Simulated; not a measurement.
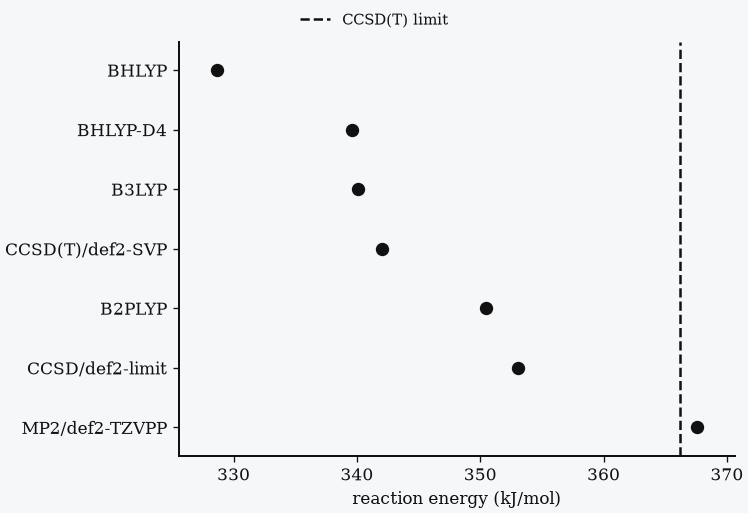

Electronic reaction energy of CH₈GeSSi ([SiH3][GeH2][CH2]S) → CH₂ ([CH2]) [triplet] + GeSiH₆S ([SiH3][GeH2][SH]) (SMILES in brackets) at several levels (functionals in def2-TZVPP unless a basis is named), isolated molecules at PBE0-D4 triple-zeta geometries, minima by their frequencies, no zero-point or thermal terms. The line is frozen-core CCSD(T) at the basis limit (MP2 extrapolated from triple and quadruple zeta, plus CCSD(T) less MP2 in a smaller set). B2PLYP holds a correlation term that converges slowly with the basis, so part of the distance to the limit is basis error. No dispersion term is added to BHLYP, B3LYP and B2PLYP. The distance of CCSD(T)/def2-SVP and MP2/def2-TZVPP to the limit includes basis error. The limit lies 12.4 kJ/mol from CCSD(T)/def2-TZVPP, so the line itself is uncertain by a part of that.

> Which level comes closest to the line (CCSD(T) limit), and which misses most?

Closest MP2/def2-TZVPP (367.5 kJ/mol), against 366.2 kJ/mol; farthest BHLYP (328.7 kJ/mol).

> What range do the values span, the line included?

From 328.7 kJ/mol (BHLYP) to 367.5 kJ/mol (MP2/def2-TZVPP).

Caveats: no scalar relativity up to krypton; outer-core shells are correlated without core-valence functions, which makes the correlated values less sure; one conformer of each flexible molecule; other spin states of the triplet species weren't compared here.
